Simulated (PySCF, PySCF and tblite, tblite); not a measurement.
# C13H9FO: conformers and averaged spectra

Aim: find the conformers of C13H9FO (`O=C(c1ccccc1)c1ccc(F)cc1`), weigh them, and average their properties.

Computed with tblite 0.8.0 (tight binding) and PySCF 2.14.0 (DFT, with response routines of our own); each step states its level. Atoms count from 0 throughout.

## 1. The starting structure

24 atoms, charge 0, multiplicity 1; geometry from: MMFF94s geometry.

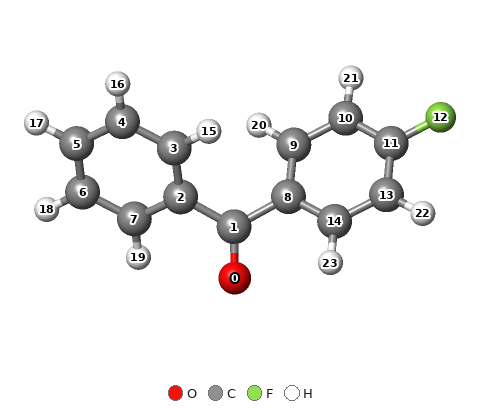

The starting geometry (oxygen red, carbon grey, fluorine green, hydrogen white), atoms numbered.

## 2. GFN2-xTB relaxation, conformer 1

Job settings and geometry (Å):

```
{"job": {"xc": "GFN2-xTB", "basis": "xTB", "kind": "relax"}, "charge": 0, "multiplicity": 1}
O     -0.095900    -2.491900    -0.432700
C     -0.065300    -1.273700    -0.240500
C     -1.315300    -0.534500    -0.010000
C     -1.402900     0.544000     0.881200
C     -2.615100     1.204000     1.080300
C     -3.753600     0.803700     0.364400
C     -3.678200    -0.269400    -0.520400
C     -2.464000    -0.939900    -0.698500
C      1.264500    -0.600600    -0.212500
C      1.420300     0.700900    -0.709700
C      2.684500     1.296600    -0.695800
C      3.771000     0.589100    -0.187300
F      4.978300     1.169900    -0.163000
C      3.631900    -0.705000     0.288700
C      2.364500    -1.296200     0.275600
H     -0.539900     0.846800     1.482800
H     -2.676400     2.037600     1.777600
H     -4.693800     1.318300     0.514900
H     -4.567300    -0.590800    -1.049700
H     -2.417200    -1.790100    -1.378200
H      0.584700     1.258500    -1.133500
H      2.832300     2.306300    -1.076200
H      4.498400    -1.232800     0.682200
H      2.242900    -2.331100     0.636400
```

Command:

```console
$ OMP_NUM_THREADS=1 python ens_run.py task.json out
```

This one command runs the whole study; its stages follow in the order run.

Log:

```text
step      E/eV     max force
  0   -1120.71817    1.766
  1   -1120.76785    1.564
  2   -1120.79502    0.399
  3   -1120.80582    0.198
  4   -1120.81227    0.189
  5   -1120.81456    0.100
  6   -1120.81649    0.098
  7   -1120.81848    0.139
  8   -1120.82107    0.128
  9   -1120.82371    0.128
 10   -1120.82587    0.134
 11   -1120.82748    0.096
 12   -1120.82886    0.080
 13   -1120.83000    0.059
 14   -1120.83072    0.048
 15   -1120.83116    0.053
 16   -1120.83157    0.050
 17   -1120.83212    0.072
 18   -1120.83276    0.088
 19   -1120.83337    0.073
 20   -1120.83390    0.048
 21   -1120.83439    0.049
 22   -1120.83489    0.055
 23   -1120.83535    0.064
 24   -1120.83576    0.050
 25   -1120.83610    0.040
 26   -1120.83639    0.031
 27   -1120.83639    0.031
 28   -1120.83651    0.027
 29   -1120.83673    0.044
 30   -1120.83681    0.038
 31   -1120.83695    0.045
 32   -1120.83716    0.054
 33   -1120.83729    0.039
 34   -1120.83751    0.060
 35   -1120.83770    0.071
 36   -1120.83786    0.044
 37   -1120.83800    0.029
 38   -1120.83815    0.033
 39   -1120.83833    0.055
 40   -1120.83852    0.054
 41   -1120.83871    0.040
 42   -1120.83891    0.043
 43   -1120.83913    0.047
 44   -1120.83940    0.062
 45   -1120.83976    0.059
 46   -1120.84016    0.041
 47   -1120.84051    0.036
 48   -1120.84075    0.029
 49   -1120.84094    0.029
 50   -1120.84114    0.028
 51   -1120.84136    0.031
 52   -1120.84158    0.032
 53   -1120.84176    0.025
 54   -1120.84190    0.027
 55   -1120.84201    0.025
 56   -1120.84209    0.020
 57   -1120.84215    0.016
 58   -1120.84219    0.018
 59   -1120.84224    0.018
 60   -1120.84227    0.013
 61   -1120.84229    0.008
 62   -1120.84230    0.009
 63   -1120.84231    0.011
 64   -1120.84232    0.008
 65   -1120.84233    0.005
 66   -1120.84234    0.005
 67   -1120.84234    0.007
 68   -1120.84235    0.009
 69   -1120.84235    0.007
 70   -1120.84236    0.005
 71   -1120.84236    0.003
```

Gain 0.124 eV; displacement 0.10 Å root mean square.

## 3. Shieldings, conformer 1: PBE0/6-31G*

Job settings and geometry (Å):

```
{"job": {"xc": "PBE0", "basis": "6-31G*", "kind": "nmr", "pop": true}, "charge": 0, "multiplicity": 1}
O     -0.106653    -2.563540    -0.444803
C     -0.064729    -1.366648    -0.245918
C     -1.296888    -0.565768    -0.036459
C     -1.327195     0.529372     0.824724
C     -2.506801     1.225154     1.015898
C     -3.658750     0.843755     0.346320
C     -3.638028    -0.252021    -0.501838
C     -2.466266    -0.961084    -0.683290
C      1.230391    -0.634821    -0.202153
C      1.350387     0.678225    -0.653478
C      2.577993     1.312761    -0.632134
C      3.677357     0.624239    -0.148102
F      4.871102     1.246708    -0.113640
C      3.589246    -0.684520     0.294525
C      2.360320    -1.312485     0.253047
H     -0.435271     0.818243     1.361621
H     -2.528977     2.068128     1.690651
H     -4.574785     1.396692     0.492572
H     -4.537689    -0.555693    -1.016000
H     -2.432408    -1.823298    -1.332393
H      0.487026     1.196697    -1.042870
H      2.693873     2.325695    -0.984164
H      4.470974    -1.189867     0.655352
H      2.254036    -2.336160     0.578721
```

Log:

```text
coarse grid: 21872 points
cycle   1  E = -675.0302868035  dE =  3.046e+00  |g| = 9.250e-01  |ddm| = 5.321e+00
cycle   2  E = -674.5689647496  dE =  4.613e-01  |g| = 1.771e+00  |ddm| = 2.762e+00
cycle   3  E = -675.1939575522  dE = -6.250e-01  |g| = 2.744e-01  |ddm| = 2.115e+00
cycle   4  E = -675.2099642123  dE = -1.601e-02  |g| = 9.025e-02  |ddm| = 3.723e-01
cycle   5  E = -675.2113417131  dE = -1.378e-03  |g| = 4.191e-02  |ddm| = 1.149e-01
cycle   6  E = -675.2117965281  dE = -4.548e-04  |g| = 9.783e-03  |ddm| = 5.080e-02
cycle   7  E = -675.2118197995  dE = -2.327e-05  |g| = 3.554e-03  |ddm| = 1.494e-02
cycle   8  E = -675.2118229437  dE = -3.144e-06  |g| = 1.040e-03  |ddm| = 5.012e-03
final grid: 216864 points
cycle   9  E = -675.0936299914  dE = -5.250e-05  |g| = 1.321e-02  |ddm| = 4.853e-02
cycle  10  E = -675.0935618569  dE =  6.813e-05  |g| = 2.285e-02  |ddm| = 3.546e-02
cycle  11  E = -675.0936687570  dE = -1.069e-04  |g| = 3.671e-03  |ddm| = 2.402e-02
cycle  12  E = -675.0936715170  dE = -2.760e-06  |g| = 7.479e-04  |ddm| = 3.833e-03
cycle  13  E = -675.0936716269  dE = -1.098e-07  |g| = 2.170e-04  |ddm| = 9.400e-04
cycle  14  E = -675.0936716379  dE = -1.103e-08  |g| = 8.210e-05  |ddm| = 3.260e-04
cycle  15  E = -675.0936716396  dE = -1.689e-09  |g| = 2.502e-05  |ddm| = 1.122e-04
cycle  16  E = -675.0936716397  dE = -1.464e-10  |g| = 6.910e-06  |ddm| = 3.433e-05
converged SCF energy = -675.0936716397

GIAO shielding tensors (ppm)
atom      isotropic    diamagn.    paramagn.     s11        s22        s33       span
  0 O     -247.824     398.373    -646.197   -825.407   -288.501    370.435   1195.841
  1 C        8.159     250.591    -242.433    -63.732    -15.691    103.899    167.632
  2 C       64.179     259.775    -195.597    -16.634     34.699    174.471    191.106
  3 C       70.317     266.884    -196.567    -17.941     44.661    184.230    202.170
  4 C       75.338     258.691    -183.353    -19.485     58.787    186.712    206.197
  5 C       70.321     256.044    -185.723    -28.068     51.980    187.050    215.118
  6 C       73.377     256.716    -183.339    -22.931     56.138    186.924    209.855
  7 C       70.530     260.237    -189.707    -26.244     49.101    188.734    214.978
  8 C       67.515     260.232    -192.717     -9.009     36.535    175.018    184.027
  9 C       67.870     267.047    -199.177    -18.457     40.497    181.571    200.029
 10 C       86.786     260.610    -173.824     12.777     68.589    178.993    166.216
 11 C       35.971     254.140    -218.169    -42.579     48.371    102.122    144.701
 12 F      293.758     468.014    -174.257    208.695    293.615    378.964    170.269
 13 C       84.714     259.053    -174.338      9.362     65.794    178.987    169.626
 14 C       67.988     260.935    -192.947    -26.966     45.261    185.669    212.635
 15 H       24.818      37.922     -13.105     20.573     22.661     31.219     10.646
 16 H       24.917      30.523      -5.605     21.223     25.203     28.326      7.102
 17 H       24.719      25.791      -1.072     21.412     25.177     27.568      6.156
 18 H       24.715      26.325      -1.610     21.139     25.355     27.651      6.512
 19 H       24.173      31.787      -7.614     20.231     23.774     28.514      8.283
 20 H       24.753      37.597     -12.844     20.466     22.463     31.330     10.864
 21 H       25.440      30.198      -4.759     21.671     26.023     28.625      6.954
 22 H       25.213      25.988      -0.775     21.557     26.013     28.069      6.512
 23 H       24.105      31.659      -7.554     20.134     23.921     28.260      8.126
```

It took 50 s on 1 thread of Intel Xeon 6975P-C, shared host; peak memory 1.1 GiB.

This run: HOMO -6.99 eV, LUMO -1.54 eV; dipole 2.78 D.

## 4. The ensemble: properties at PBE0/6-31G*

Job settings and geometry (Å):

```
{"job": {"study": "conf", "smiles": "O=C(c1ccccc1)c1ccc(F)cc1", "search": {"seed": 2397, "n_embed": 90, "ff_keep": 18, "window": 3.0, "nmax": 10, "temps": [250, 273.15, 298.15, 323.15, 373.15], "t_ref": 298.15, "order": 0.002}, "level": {"nmr": {"xc": "PBE0", "basis": "6-31G*"}}, "kind": "conf"}, "charge": 0, "multiplicity": 1}
O     -0.106653    -2.563540    -0.444803
C     -0.064729    -1.366648    -0.245918
C     -1.296888    -0.565768    -0.036459
C     -1.327195     0.529372     0.824724
C     -2.506801     1.225154     1.015898
C     -3.658750     0.843755     0.346320
C     -3.638028    -0.252021    -0.501838
C     -2.466266    -0.961084    -0.683290
C      1.230391    -0.634821    -0.202153
C      1.350387     0.678225    -0.653478
C      2.577993     1.312761    -0.632134
C      3.677357     0.624239    -0.148102
F      4.871102     1.246708    -0.113640
C      3.589246    -0.684520     0.294525
C      2.360320    -1.312485     0.253047
H     -0.435271     0.818243     1.361621
H     -2.528977     2.068128     1.690651
H     -4.574785     1.396692     0.492572
H     -4.537689    -0.555693    -1.016000
H     -2.432408    -1.823298    -1.332393
H      0.487026     1.196697    -1.042870
H      2.693873     2.325695    -0.984164
H      4.470974    -1.189867     0.655352
H      2.254036    -2.336160     0.578721
```

Log:

```text
conformer  sym    E(xTB)   E(DFT)   G(298.15 K)  weight  dipole/D
    1     C1      0.000    0.000    0.000   1.0000    2.781

mean shielding (ppm) by class
class atoms           250 K   273.15 K   298.15 K   323.15 K   373.15 K
  0 O  0           -247.825   -247.825   -247.825   -247.825   -247.825
  1 C  1              8.159      8.159      8.159      8.159      8.159
  2 C  2             64.179     64.179     64.179     64.179     64.179
  3 C  3,7           70.423     70.423     70.423     70.423     70.423
  4 C  4,6           74.357     74.357     74.357     74.357     74.357
  5 C  5             70.321     70.321     70.321     70.321     70.321
  6 C  8             67.515     67.515     67.515     67.515     67.515
  7 C  9,14          67.929     67.929     67.929     67.929     67.929
  8 C  10,13          85.75      85.75      85.75      85.75      85.75
  9 C  11            35.971     35.971     35.971     35.971     35.971
 10 F  12           293.758    293.758    293.758    293.758    293.758
 11 H  15,19         24.495     24.495     24.495     24.495     24.495
 12 H  16,18         24.816     24.816     24.816     24.816     24.816
 13 H  17            24.719     24.719     24.719     24.719     24.719
 14 H  20,23         24.429     24.429     24.429     24.429     24.429
 15 H  21,22         25.326     25.326     25.326     25.326     25.326
```

The search (ETKDG, MMFF94s, GFN2-xTB) embedded 90 structures, kept 1 distinct ones after the force field and 1 after xTB; 1 within 3.0 kcal/mol was carried on. Energies: PBE0/6-31G* with D3(BJ).

The conformers at 298 K:

```csv
no.,group,mirror pair,ΔE xTB,ΔE DFT,ΔG,weight (%),μ (D),O0–C1–C2–C3 (°),O0–C1–C8–C9 (°),"A, B, C (GHz)"
1,C1,yes,0.00,0.00,0.00,100.0,2.78,146,146,"1.50, 0.32, 0.28"
```

Energies in kcal/mol. ΔG holds xTB vibrations and rotation, symmetry numbers and mirror pairs.

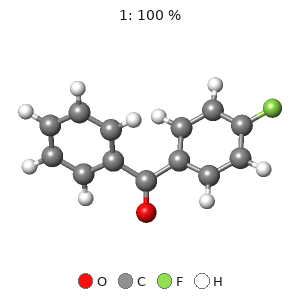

The one conformer.

Shifts against references run at the same level (13C TMS 196.4, 1H TMS 32.41, 19F CFCl3 192.5, 17O H2O 326.0 ppm of shielding), by class of atoms, at 298 K:

```csv
atoms,environment,average
C1,ketone carbonyl carbon,188.2
C11,aromatic carbon bearing fluorine,160.4
C2,substituted aromatic carbon,132.2
C8,substituted aromatic carbon,128.9
"C9, C14",aromatic CH,128.5
C5,aromatic CH,126.1
"C3, C7",aromatic CH,126.0
"C4, C6",aromatic CH,122.0
"C10, C13",aromatic CH,110.6
"H20, H23",hydrogen on an aromatic CH,7.98
"H15, H19",hydrogen on an aromatic CH,7.92
H17,hydrogen on an aromatic CH,7.69
"H16, H18",hydrogen on an aromatic CH,7.60
"H21, H22",hydrogen on an aromatic CH,7.09
O0,ketone oxygen,573.8
F12,aryl fluorine,-101.2
```

Effective distances for nuclear Overhauser effects, ⟨r⁻⁶⟩^(−1/6) over all pairs of two classes (Å): H16···H17 2.47; H15···H16 2.76; H20···H21 2.79; H15···H20 3.21.

## 5. Outcome

```
                         quantity                                                              value
                       conformers               1; the first in weight is no. 1 (C1), 100 % at 298 K
          root-mean-square dipole                                                             2.78 D
averaged 13C shifts (PBE0/6-31G*)  188.2, 160.4, 132.2, 128.9, 128.5, 126.1, 126.0, 122.0, 110.6 ppm
 averaged 1H shifts (PBE0/6-31G*)                                   7.98, 7.92, 7.69, 7.60, 7.09 ppm
averaged 19F shifts (PBE0/6-31G*)                                                         -101.2 ppm
```

The search found one conformer in the window, so the averages are its own values.
